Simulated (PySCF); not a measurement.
**NMR shielding calculation of C$_{4}$H$_{8}$O$_{4}$Si**

- system: C$_{4}$H$_{8}$O$_{4}$Si, SMILES CC(=O)O[SiH2]OC(C)=O
- method: GIAO B97-D/cc-pVDZ NMR shielding, non-relativistic, IEF-PCM acetonitrile (PySCF 2.14.0)

The geometry comes from this level: GFN2-xTB. It belongs to a series of runs on one base structure; here: solvent acetonitrile; B97-D/cc-pVDZ; guess atom. Figures and captions count atoms from 1; the log counts them from 0 in places.

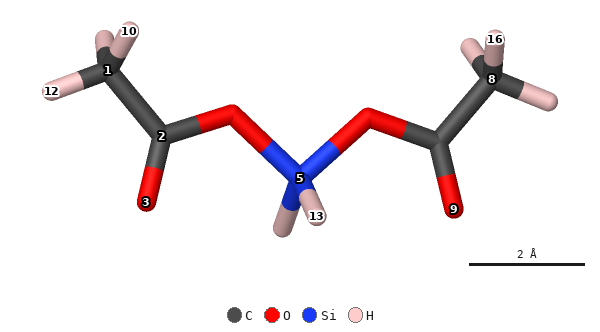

The structure (stick view, seen at a tilt; atoms are numbered from 1 in the order of the input).

### Input
```
{"job": {"kind": "nmr", "xc": "B97-D", "basis": "cc-pVDZ", "solvent": "acetonitrile", "pop": true, "scf": {"guess": "atom"}}, "charge": 0, "multiplicity": 1}
C      3.494365     0.052545     0.815451
C      2.475350     0.103783    -0.285037
O      2.721995     0.202024    -1.455719
O      1.227105     0.029327     0.166640
Si    -0.033077     0.073212    -0.898518
O     -1.225559    -0.040112     0.236246
C     -2.502033    -0.051998    -0.136152
C     -3.441951    -0.167590     1.028311
O     -2.828911     0.023712    -1.288553
H      3.321882     0.879786     1.500165
H      3.375049    -0.874509     1.371588
H      4.494927     0.114320     0.399004
H     -0.086690     1.356241    -1.575437
H     -0.024525    -1.102862    -1.749575
H     -3.225817    -1.084185     1.572678
H     -3.279333     0.670308     1.702408
H     -4.469776    -0.171971     0.679053
```

The first line tells a small driver script what to run in PySCF; the rest is the geometry in Å.

Hardware: 1 CPU thread, shared host.

Launched with:
```bash
OMP_NUM_THREADS=1 python <driver script> task.json out
```

### What the program printed
```
final grid: 144568 points
cycle   1  E = -746.8642574970  dE =  2.313e+00  |g| = 1.684e+00  |ddm| = 9.520e+00
cycle   2  E = -745.9411784212  dE =  9.231e-01  |g| = 2.655e+00  |ddm| = 6.464e+00
cycle   3  E = -747.3867252242  dE = -1.446e+00  |g| = 5.441e-01  |ddm| = 4.039e+00
cycle   4  E = -747.4443002189  dE = -5.757e-02  |g| = 1.831e-01  |ddm| = 8.621e-01
cycle   5  E = -747.4492939801  dE = -4.994e-03  |g| = 9.500e-02  |ddm| = 3.312e-01
cycle   6  E = -747.4510811580  dE = -1.787e-03  |g| = 1.577e-02  |ddm| = 1.339e-01
cycle   7  E = -747.4511464864  dE = -6.533e-05  |g| = 2.641e-03  |ddm| = 4.421e-02
cycle   8  E = -747.4511481389  dE = -1.653e-06  |g| = 4.871e-04  |ddm| = 6.854e-03
cycle   9  E = -747.4511481852  dE = -4.626e-08  |g| = 2.344e-04  |ddm| = 1.213e-03
cycle  10  E = -747.4511481964  dE = -1.120e-08  |g| = 8.653e-05  |ddm| = 4.252e-04
cycle  11  E = -747.4511481970  dE = -6.212e-10  |g| = 6.447e-05  |ddm| = 1.630e-04
cycle  12  E = -747.4511481979  dE = -8.602e-10  |g| = 3.175e-06  |ddm| = 8.477e-05
converged SCF energy = -747.4511481979

GIAO shielding tensors (ppm)
atom      isotropic    diamagn.    paramagn.     s11        s22        s33       span
  0 C      172.712     247.676     -74.963    152.299    164.860    200.978     48.679
  1 C       31.769     253.672    -221.902    -52.304     57.712     89.900    142.204
  2 O      -58.207     406.128    -464.335   -265.246   -151.656    242.281    507.527
  3 O      146.765     393.539    -246.774     25.284    182.140    232.871    207.588
  4 Si     439.136     889.827    -450.692    417.747    443.903    455.758     38.010
  5 O      146.944     393.539    -246.595     25.998    182.210    232.623    206.625
  6 C       31.902     253.611    -221.710    -52.364     58.221     89.848    142.212
  7 C      172.674     247.658     -74.984    152.234    164.833    200.955     48.721
  8 O      -58.066     406.061    -464.126   -265.489   -151.411    242.703    508.192
  9 H       29.515      30.014      -0.499     26.073     28.997     33.474      7.402
 10 H       29.515      30.043      -0.528     26.063     29.002     33.480      7.416
 11 H       30.147      24.281       5.867     26.428     28.652     35.362      8.934
 12 H       26.515      35.475      -8.960     22.894     25.588     31.064      8.171
 13 H       26.524      35.495      -8.971     22.909     25.579     31.082      8.173
 14 H       29.512      30.064      -0.552     26.063     29.008     33.466      7.403
 15 H       29.517      30.018      -0.501     26.069     29.013     33.470      7.401
 16 H       30.152      24.251       5.901     26.435     28.648     35.374      8.939
```

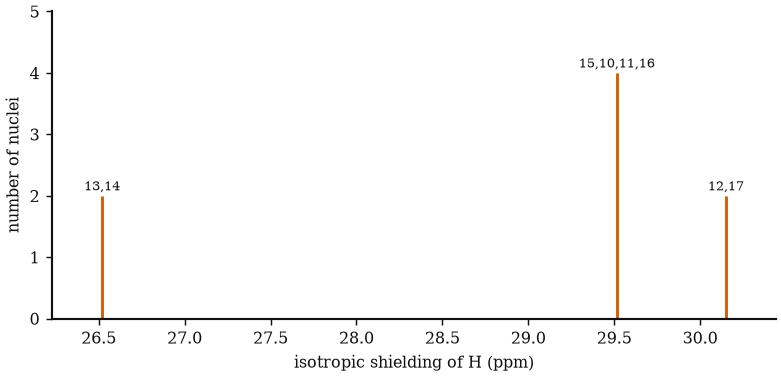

Isotropic shieldings of the hydrogen nuclei in this fixed geometry, labelled by atom number; shielding grows to the right, so chemical shift grows to the left. The least shielded is H13 (26.5 ppm), the most shielded H17 (30.2 ppm).

### Results in brief

| quantity | value |
| --- | --- |
| outcome | converged |
| total energy | −747.451148 hartree |
| HOMO | −6.42 eV |
| LUMO | −0.93 eV |
| dipole moment | 4.29 D |
| isotropic shielding, C | 31.8 to 172.7 ppm |
| isotropic shielding, O | −58.2 to 146.9 ppm |
| isotropic shielding, Si | 439.1 ppm |
| isotropic shielding, H | 26.5 to 30.2 ppm |
| wall time | 42 s |
| peak memory | 0.86 GiB |

Settings chosen away from the usual ones: solvent acetonitrile; B97-D/cc-pVDZ; guess atom.

Hardware: one thread of Arm Neoverse N1. The machine was shared with other jobs.
